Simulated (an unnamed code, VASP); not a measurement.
# Cross-check of SnSe2 between VASP and the unnamed code, part 2 of 2

One calculation is typed for both programs; each brings its own data sets. How far apart do they land? The cell is generated by rule, not measured, and may not be a known phase. The cell is taken from a series of VASP runs on this material, whose earlier steps may have relaxed, scaled or displaced it; both programs get it as it stands. Valence electrons are named where the data sets of a main pair hold unlike numbers.

VASP 6.6.1 and the unnamed code.

So far. Step 2 (VASP: band structure, PBE): The run ends at a pressure of -2.66 GPa.

The structure was built from a prototype and need not be the compound's stable phase.

## Step 6: unnamed code: band structure, PBE, spin-orbit coupling

Level of this step: the unnamed code beside VASP: Kohn-Sham DFT, plane waves, PBE, spin-orbit coupling (unnamed code).

With cell and atoms fixed, the geometry can't cause a difference; cores, projectors, grids and the points listed under the comparison can.

The cell is taken from a series of VASP runs on this material, whose earlier steps may have relaxed, scaled or displaced it; both programs get it as it stands.

input.yaml reads:

```yaml
crystal:
  lattice:
    - [0.0, 3.5186, 3.5186]
    - [3.5186, 0.0, 3.5186]
    - [3.5186, 3.5186, 0.0]
  atoms:
    - { symbol: Sn, position: [0.0, 0.0, 0.0] }
    - { symbol: Se, position: [0.25, 0.25, 0.25] }
    - { symbol: Se, position: [0.75, 0.75, 0.75] }
hamiltonian:
  xc: pbe
  pseudopotentials: { kind: paw_fr }
magnetization:
  noncollinear: true
  spin_orbit: true
kpoints:
  mp_grid: { grid: [8, 8, 8] }
  band_path:
    path:
      - [0.0, 0.0, 0.0]
      - [0.16667, 0.0, 0.16667]
      - [0.33333, 0.0, 0.33333]
      - [0.5, 0.0, 0.5]
      - [0.5, 0.08333, 0.58333]
      - [0.5, 0.18333, 0.68333]
      - [0.5, 0.25, 0.75]
      - [0.45, 0.3, 0.75]
      - [0.40833, 0.34167, 0.75]
      - [0.35, 0.35, 0.7]
      - [0.225, 0.225, 0.45]
      - [0.075, 0.075, 0.15]
      - [0.03333, 0.03333, 0.03333]
      - [0.23333, 0.23333, 0.23333]
      - [0.4, 0.4, 0.4]
      - [0.51667, 0.46667, 0.51667]
      - [0.55833, 0.38333, 0.55833]
      - [0.60833, 0.28333, 0.60833]
      - [0.60833, 0.25, 0.64167]
      - [0.55833, 0.25, 0.69167]
      - [0.51667, 0.25, 0.73333]
      - [0.5, 0.3, 0.7]
      - [0.5, 0.38333, 0.61667]
      - [0.5, 0.48333, 0.51667]
      - [0.475, 0.475, 0.55]
      - [0.425, 0.425, 0.65]
      - [0.38333, 0.38333, 0.73333]
      - [0.59167, 0.18333, 0.59167]
      - [0.55, 0.1, 0.55]
      - [0.5, 0.0, 0.5]
    npoints: 1
scf:
  occupations: { method: gaussian, width: 0.02 }
  n_extra_bands: 14
output:
  forces: true
  stress: true
  eigenvalues: true
```

Run with:

```sh
$ dft run input.yaml --threads 2 --pin off --max-ram 4608MiB --backend cpu --events-out ev --progress --plain --runs-dir out
```

Numbers of over 12 decimals in the logs are rounded to 6 here.

The program printed:

```text
[...]
non-collinear run that drives no moment, with spin-orbit: no starting moment large enough to seed its density (crystal.atoms[].spin), no starting occupations that ask for one, no magnetisation constraint and no magnetic field, so the semilocal B_xc is pinned to zero
Crystal: 3 atoms, lattice volume = 87.124 Å³
[...]
k-point 0: bands = [... 42 lower, 5.4691, 5.4691, 5.9373, 5.9373, 5.9373, 5.9373, 8.8546, 8.8546, ... 10 higher]
  k-point 1: bands = [... 42 lower, 5.5393, 5.5393, 5.8685, 5.8685, 6.5197, 6.5197, 9.0116, 9.0116, ... 10 higher]
  k-point 2: bands = [... 42 lower, 5.4027, 5.4027, 5.6746, 5.6746, 7.3167, 7.3167, 9.6013, 9.6013, ... 10 higher]
  k-point 28: bands = [... 42 lower, 6.6740, 6.6740, 7.3563, 7.3563, 7.4335, 7.4335, 10.5254, 10.5254, ... 10 higher]
[key lines of the parts left out:]
SCF converged after 10 iterations
Magnetization: |M| = 0.0000 μB,  M = (+0.0000, +0.0000, +0.0000) μB
Free energy (F): -16964.542344 eV
Fermi energy:    6.984102 eV
P = ⅓ Tr σ = -2.3442 GPa (-23.442 kbar)
```

Elapsed: 55 s, on 2 threads of Arm Neoverse N1, shared host; peak memory 0.68 GiB; 1.8 min of CPU time.

## Step 7: VASP: band structure, PBE, spin-orbit coupling

The same cell, functional, mesh and smearing now go to VASP, with its own data sets.

INCAR reads:

```
SYSTEM = SnSe2
PREC = Accurate
ENCUT = 400
EDIFF = 1E-06
NELM = 100
ISMEAR = 0
SIGMA = 0.02
LREAL = .FALSE.
ALGO = Normal
GGA = PE
LNONCOLLINEAR = .TRUE.
MAGMOM = 0 0 0 0 0 0 0 0 0
NBANDS = 38
GGA_COMPAT = .FALSE.
LASPH = .TRUE.
LSORBIT = .TRUE.
LORBIT = 11
LWAVE = .FALSE.
LCHARG = .FALSE.
KPAR = 4
ISIF = 2
```

POSCAR reads:

```
SnSe2
1.0
    0.0000000000      3.5186000000      3.5186000000
    3.5186000000      0.0000000000      3.5186000000
    3.5186000000      3.5186000000      0.0000000000
Sn Se
1 2
Direct
    0.0000000000      0.0000000000      0.0000000000
    0.2500000000      0.2500000000      0.2500000000
    0.7500000000      0.7500000000      0.7500000000
```

KPOINTS reads:

```
Automatic mesh
0
Gamma
8 8 8
0 0 0
```

KPOINTS_OPT reads:

```
Line mode
16
Line-mode
Reciprocal
  0.00000000   0.00000000   0.00000000 GAMMA
  0.50000000   0.00000000   0.50000000 X

  0.50000000   0.00000000   0.50000000 X
  0.50000000   0.25000000   0.75000000 W

  0.50000000   0.25000000   0.75000000 W
  0.37500000   0.37500000   0.75000000 K

  0.37500000   0.37500000   0.75000000 K
  0.00000000   0.00000000   0.00000000 GAMMA

  0.00000000   0.00000000   0.00000000 GAMMA
  0.50000000   0.50000000   0.50000000 L

  0.50000000   0.50000000   0.50000000 L
  0.62500000   0.25000000   0.62500000 U

  0.62500000   0.25000000   0.62500000 U
  0.50000000   0.25000000   0.75000000 W

  0.50000000   0.25000000   0.75000000 W
  0.50000000   0.50000000   0.50000000 L

  0.50000000   0.50000000   0.50000000 L
  0.37500000   0.37500000   0.75000000 K

  0.62500000   0.25000000   0.62500000 U
  0.50000000   0.00000000   0.50000000 X
```

The projector-augmented-wave data sets are Sn_d and Se (PBE family, release 64).

Run with:

```sh
$ mpirun -np 4 vasp_ncl
```

The program printed:

```text
[... set-up lines as in an earlier step ...]
 entering main loop
       N       E                     dE             d eps       ncg     rms          rms(c)
DAV:   1     0.218708641491E+03    0.21871E+03   -0.98965E+03  2300   0.128E+03
DAV:   2     0.214499576375E+02   -0.19726E+03   -0.18818E+03  2314   0.374E+02
DAV:   3    -0.920261120844E+01   -0.30653E+02   -0.29758E+02  2726   0.137E+02
DAV:   4    -0.107671373816E+02   -0.15645E+01   -0.15425E+01  2510   0.337E+01
[...]
DAV:  12    -0.106457303040E+02   -0.86985E-05   -0.13032E-05  2598   0.383E-02    0.290E-03
DAV:  13    -0.106457315847E+02   -0.12808E-05   -0.16565E-06  2028   0.852E-03    0.163E-03
DAV:  14    -0.106457317795E+02   -0.19471E-06   -0.25183E-07  1764   0.325E-03
   1 F= -.10645732E+02 E0= -.10645178E+02  d E =-.110812E-02  mag=    -0.0000     0.0000    -0.0000
 Start KPOINTS_OPT (optional k-point list driver)
k-point batch [1-29\160]
       N       E                     dE             ncg
DAV:   1     0.819727133234E+03   -0.12089E+05     2300
DAV:   2    -0.491227103820E+04   -0.57320E+04     2334
DAV:   3    -0.580415746584E+04   -0.89189E+03     2700
DAV:   4    -0.584900979658E+04   -0.44852E+02     2508
DAV:   5    -0.585026384001E+04   -0.12540E+01     3120
DAV:   6    -0.585028975179E+04   -0.25912E-01     2912
DAV:   7    -0.585029046905E+04   -0.71726E-03     3180
DAV:   8    -0.585029048407E+04   -0.15019E-04     2740
DAV:   9    -0.585029048427E+04   -0.19825E-06     1638
[...]
k-point batch [146-160\160]
       N       E                     dE             ncg
DAV:   1     0.877404334230E+04   -0.93399E+04     1176
DAV:   2     0.584793885292E+04   -0.29261E+04     1194
DAV:   3     0.538106076849E+04   -0.46688E+03     1396
DAV:   4     0.535824428610E+04   -0.22816E+02     1352
DAV:   5     0.535761044659E+04   -0.63384E+00     1610
DAV:   6     0.535759779527E+04   -0.12651E-01     1586
DAV:   7     0.535759751673E+04   -0.27854E-03     1618
DAV:   8     0.535759751309E+04   -0.36351E-05     1458
DAV:   9     0.535759751300E+04   -0.94829E-07      978
```

Parts of OUTCAR (step 7):

```text
  Total       -1.2828755     -1.2828755     -1.2828755     -0.0000000     -0.0000000      0.0000000
  in kB      -23.5914923    -23.5914923    -23.5914923     -0.0000000     -0.0000000      0.0000000
  external PRESSURE =     -23.5914923 kB  Pullay stress =       0.0000000 kB

 POSITION                                       TOTAL-FORCE (eV/Angst)
 -----------------------------------------------------------------------------------
      0.00000      0.00000      0.00000        -0.000000     -0.000000     -0.000000
      1.75930      1.75930      1.75930         0.000000      0.000000      0.000000
      5.27790      5.27790      5.27790        -0.000000      0.000000      0.000000
 -----------------------------------------------------------------------------------
    total drift:                                0.000000     -0.000000     -0.000000

  FREE ENERGIE OF THE ION-ELECTRON SYSTEM (eV)
  ---------------------------------------------------
  free  energy   TOTEN  =       -10.6457317795 eV

  energy  without entropy=      -10.6446236596  energy(sigma->0) =      -10.64517772

 magnetization (x)
# of ion       s       p       d       tot
------------------------------------------
    1       -0.000  -0.000   0.000  -0.000
    2       -0.000   0.000   0.000   0.000
    3       -0.000   0.000   0.000   0.000
--------------------------------------------------
tot         -0.000   0.000   0.000   0.000

 magnetization (y)
# of ion       s       p       d       tot
------------------------------------------
    1        0.000  -0.000   0.000   0.000
    2        0.000   0.000   0.000   0.000
    3        0.000   0.000   0.000   0.000
--------------------------------------------------
tot          0.000   0.000   0.000   0.000

 magnetization (z)
# of ion       s       p       d       tot
------------------------------------------
    1        0.000   0.000   0.000   0.000
    2        0.000   0.000   0.000   0.000
    3        0.000   0.000   0.000   0.000
--------------------------------------------------
tot          0.000   0.000   0.000   0.000

[... 1 part as in an earlier step ...]

[... 2 further parts left out ...]
[key lines of the parts left out:]
E-fermi :   3.4784
```

The run ends at a pressure of -2.36 GPa.

## Step 8: Side by side

What differs besides the data sets and the points named for the pairs above, as far as they apply: spin-orbit coupling enters by fully relativistic files in the unnamed code and inside the spheres in VASP; the data sets hold 46 valence electrons in the unnamed code (on its fully relativistic PAW (standard-fr) files) and 26 in VASP. Total energies have different zeros and are not compared.

The two programs side by side:

```csv
quantity,unnamed code,VASP,difference
pressure (GPa),-2.34,-2.36,+0.01
```

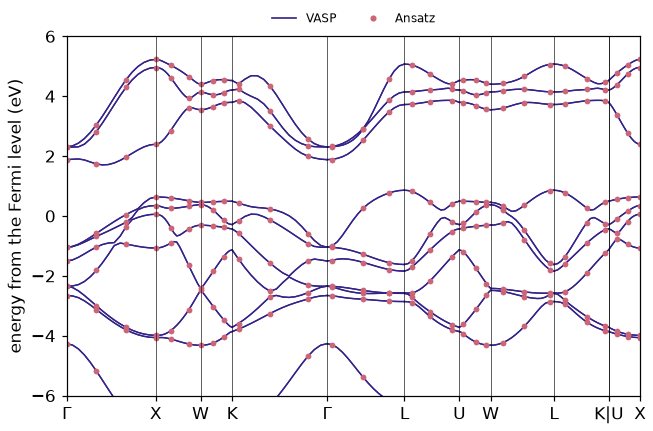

Bands from VASP (lines) and levels from the unnamed code (dots). Dots without a line are higher empty bands that the VASP plot leaves out.

Levels from 3 eV below to 2 eV above the Fermi level differ by 3 meV r.m.s. and 9 meV at most; each VASP level is matched to the nearest of the unnamed code, which flatters the figure a little. The unnamed code's pressure holds a Pulay correction of 0.02 GPa; VASP's holds none.

## Step 9: What the set-up changes

Further runs change the set-up of one program: the unnamed code's method, potentials or start, or VASP's data sets, cutoff or form of LDA. The table gives that difference for each run.

```csv
run,pressure (GPa)
as above,0.015
The unnamed code's all-electron LAPW method,0.0098
```

The further unnamed-code run took 4 min on 2 threads of Arm Neoverse N1, shared host.

## Step 10: Summary of results

```
r.m.s. difference of levels near the Fermi level (band structure, PBE)                      : 0.59 meV
r.m.s. difference of levels near the Fermi level (band structure, PBE, spin-orbit coupling) : 3.0 meV
```

**Reading.** The r.m.s. difference of levels near the Fermi level is 3.0 meV (band structure, PBE, spin-orbit coupling), within the 80 meV picked in this series as the mark of a large difference. The data sets hold unlike numbers of valence electrons (46 in the unnamed code and 26 in VASP), so part of the differences comes from the potentials. Band structure, PBE, the unnamed code's all-electron LAPW method: the difference in pressure goes from 0.018 to 0.012 GPa. Band structure, PBE, spin-orbit coupling, the unnamed code's all-electron LAPW method: the difference in pressure goes from 0.015 to 0.0098 GPa. How closely two codes agree says nothing of how well the functional describes the real material.

[Lines on the potential files, build, host, timing and source positions are cut from VASP's logs without a mark.]

[Logs are printed without paths, hosts, clocks, repeated set-up lines and the standing remarks that a program may print on its own settings, such as how far it seeks lower states.]

[Hosts, paths, dates, database ids (printed as entryN), source tags and the programs' standing remarks are cut or masked in the printed files.]
